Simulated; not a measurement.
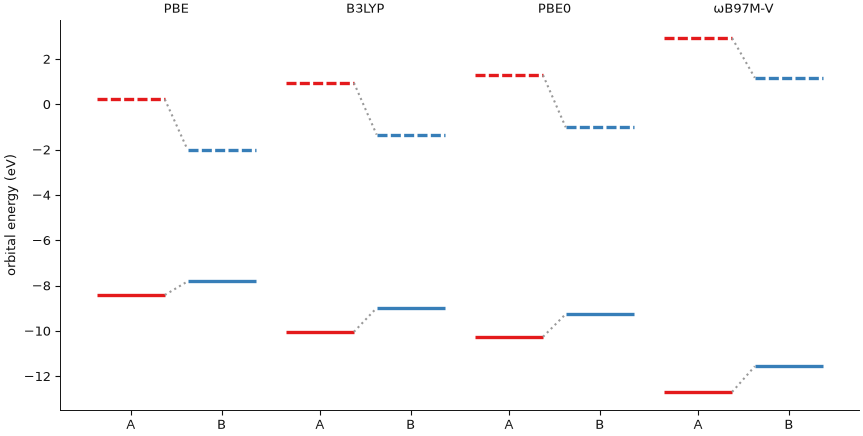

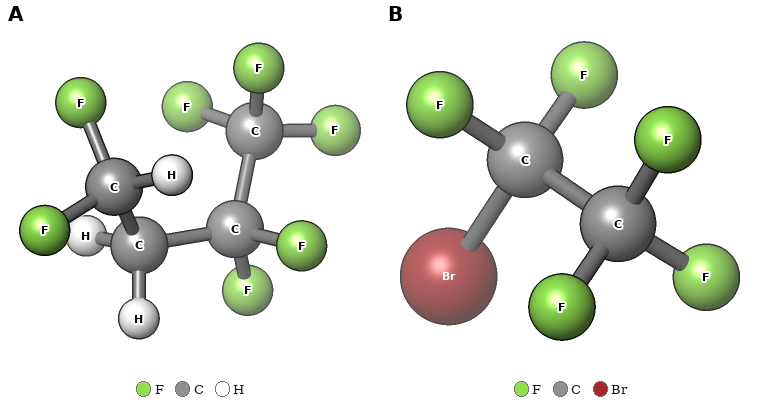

One change: A, C₄H₃F₇ (SMILES FC(F)CC(F)(F)C(F)(F)F), becomes B, C₂BrF₅ (SMILES FC(F)(F)C(F)(F)Br). C₂H₃F₂ (bound through C) on C is replaced by Br. HOMO (solid) and LUMO (dashed) computed in def2-TZVPP at PBE0-D4/def2-TZVP geometries, both minima by their frequencies, gas phase. Empty levels above zero depend strongly on the basis.

> What does the change do to HOMO and LUMO?

PBE: the HOMO rises by 0.60 eV, the LUMO falls by 2.22 eV, and the separation goes from 8.64 to 5.81 eV. B3LYP: the HOMO rises by 1.05 eV, the LUMO falls by 2.28 eV, and the separation goes from 10.99 to 7.65 eV. PBE0: the HOMO rises by 1.00 eV, the LUMO falls by 2.30 eV, and the separation goes from 11.55 to 8.24 eV. ωB97M-V: the HOMO rises by 1.13 eV, the LUMO falls by 1.75 eV, and the separation goes from 15.61 to 12.73 eV.

> Do the functionals agree on the effect?

They agree on the direction for both levels; the HOMO shift lies between 0.60 and 1.13 eV and the LUMO shift between −2.30 and −1.75 eV, while the separations themselves differ by up to 7.0 eV between functionals.

Known limits of this run: one conformer of each flexible molecule.
